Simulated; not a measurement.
## Zn₁₀O₁₀: one change and its effect

System: Zn₁₀O₁₀ (Zn10O10 zinc blende bond disc).
Method of the first run: RHF/STO-3G.

The geometry comes from this level: PBE-D4/def2-SVP. Text and figures count atoms from 1; the logs count them from 0 in places.

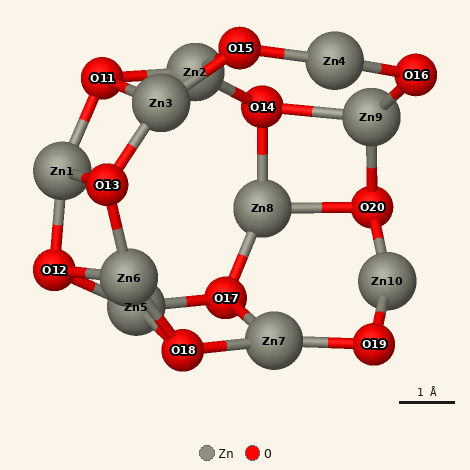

The input geometry (ball-and-stick view, seen at a tilt; atoms are numbered from 1 in the order of the input). Sticks mark near contacts. Bond lengths as drawn: O–Zn 1.78 to 2.17 Å.

### The input, the first run
```yaml
crystal:
  periodic: [false, false, false]
  atoms:
    - {symbol: Zn, position_ang: [-2.191094, -2.167456, -0.862745]}
    - {symbol: Zn, position_ang: [-1.969024, 1.023182, -0.923332]}
    - {symbol: Zn, position_ang: [-2.699780, -0.467436, 1.146944]}
    - {symbol: Zn, position_ang: [-1.251987, 2.641880, 1.448972]}
    - {symbol: Zn, position_ang: [0.873840, -2.391856, -1.139558]}
    - {symbol: Zn, position_ang: [-0.462906, -2.848870, 1.065938]}
    - {symbol: Zn, position_ang: [2.409027, -1.161659, 0.797619]}
    - {symbol: Zn, position_ang: [1.182638, 0.816420, -1.641598]}
    - {symbol: Zn, position_ang: [0.713334, 3.141749, -0.341259]}
    - {symbol: Zn, position_ang: [3.145048, 1.430790, 0.265133]}
    - {symbol: O, position_ang: [-3.051579, -0.517572, -0.918342]}
    - {symbol: O, position_ang: [-0.749088, -3.319102, -1.034024]}
    - {symbol: O, position_ang: [-2.216266, -2.255603, 1.306652]}
    - {symbol: O, position_ang: [-0.406040, 1.863828, -1.464323]}
    - {symbol: O, position_ang: [-2.495064, 1.395986, 1.057147]}
    - {symbol: O, position_ang: [0.058446, 3.827349, 1.246559]}
    - {symbol: O, position_ang: [1.920662, -0.846273, -1.272931]}
    - {symbol: O, position_ang: [1.383167, -2.723471, 0.851161]}
    - {symbol: O, position_ang: [3.474517, 0.170758, 1.476790]}
    - {symbol: O, position_ang: [2.332151, 2.387366, -1.064802]}
basis:
  gaussian: {orbitals: STO-3G}
hamiltonian: {xc: hf}
scf: {omitted_lower_state_checks: [starts]}
output: {orbitals: {seedname: orbitals}}
```

Command:
```bash
dft run in.yaml --threads 2 --pin off --events-out ev --progress --plain --max-ram 32768MiB --backend cuda --devices 0, --max-vram 18GiB
```

Hardware: 2 CPU threads, shared host.

### Output (the first run)
```
Functional definition: HF
  exchange = exact_x
  correlation = 0
these checks for a lower state are left out or cut short: starts
2422 factors; integrals over basis functions are off by at most 5.0e-4 eV
mean field evaluation 1: about -496757.7552 eV, gradient 5.7e2 eV
mean field evaluation 2: about -496761.1587 eV, gradient 5.7e2 eV
mean field evaluation 4: about -496803.6218 eV, gradient 4.2e2 eV
mean field evaluation 8: about -497882.5654 eV, gradient 2.7e2 eV
mean field evaluation 16: about -498276.1334 eV, gradient 7.3e0 eV
a density is far from that of the atoms, so the factors are made again for it
2626 factors; integrals over basis functions are off by at most 3.6e-5 eV
mean field evaluation 32: about -498280.5845 eV, gradient 6.1e-3 eV
mean field -498280.58447318 eV, -18311.4737326786 hartree, gradient 2.6e-5 eV, S^2 0.000000; 0 other end points of the search recorded, 0 dependent functions left out
reference -498280.58447318 eV, -18311.4737326786 hartree; 190, 190 occupied and 40, 40 virtual orbitals, 2626 factors
Total energy: -498280.58447318 eV, -18311.4737326786 hartree
Checks for a lower state left out: starts
```

For the second run the input was changed thus:
```diff
-  gaussian: {orbitals: STO-3G}
+  gaussian: {orbitals: 6-31G}
```

Predict how the results change.

The total energy of the second run is 133317.5 kcal/mol lower, which measures the change of settings and not a stability. The HOMO goes from −2.86 to −11.05 eV. The LUMO goes from 3.67 to −0.25 eV. The basis functions go from 230 to 360.

### Output (the second run)
```
Functional definition: HF
  exchange = exact_x
  correlation = 0
these checks for a lower state are left out or cut short: starts
3676 factors; integrals over basis functions are off by at most 4.4e-4 eV
mean field evaluation 1: about -504028.6573 eV, gradient 1.2e2 eV
mean field evaluation 2: about -504031.2242 eV, gradient 1.2e2 eV
mean field evaluation 4: about -504061.2729 eV, gradient 9.5e0 eV
mean field evaluation 8: about -504061.7691 eV, gradient 1.8e0 eV
mean field evaluation 16: about -504061.7793 eV, gradient 2.8e-5 eV
mean field -504061.77927034 eV, -18523.9287228398 hartree, gradient 2.8e-5 eV, S^2 0.000000; 0 other end points of the search recorded, 0 dependent functions left out
reference -504061.77927034 eV, -18523.9287228398 hartree; 190, 190 occupied and 190, 190 virtual orbitals, 3676 factors
Total energy: -504061.77927034 eV, -18523.9287228398 hartree
Checks for a lower state left out: starts
```

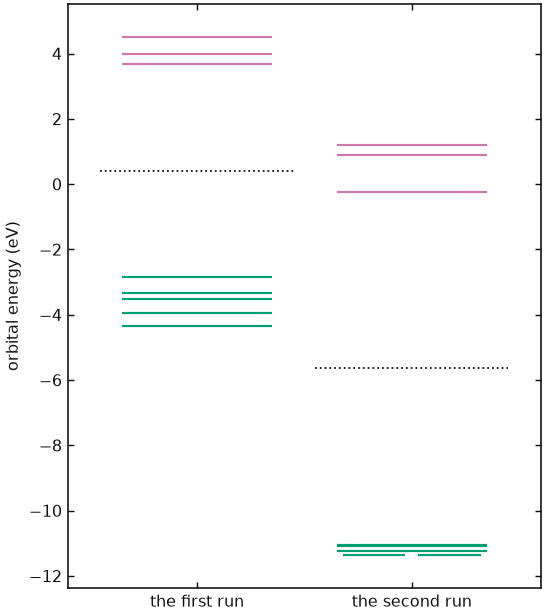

The five highest filled and three lowest empty orbital energies of the two runs; the dotted lines part filled from empty levels. The HOMO–LUMO gap is 6.53 eV in the first run and 10.80 eV in the second run.

### The two runs side by side

```csv
quantity,the first run,the second run
outcome,converged,converged
total energy (hartree),−18311.473733,−18523.928723
HOMO (eV),−2.86,−11.05
LUMO (eV),3.67,−0.25
basis functions,230,360
wall time (shared host),21 s,8.5 s
```

Hardware for the timed runs behind this: one NVIDIA H100 GPU, with 2 threads of AMD EPYC 7R13. The machines and some GPUs were shared, and the program was a development build.
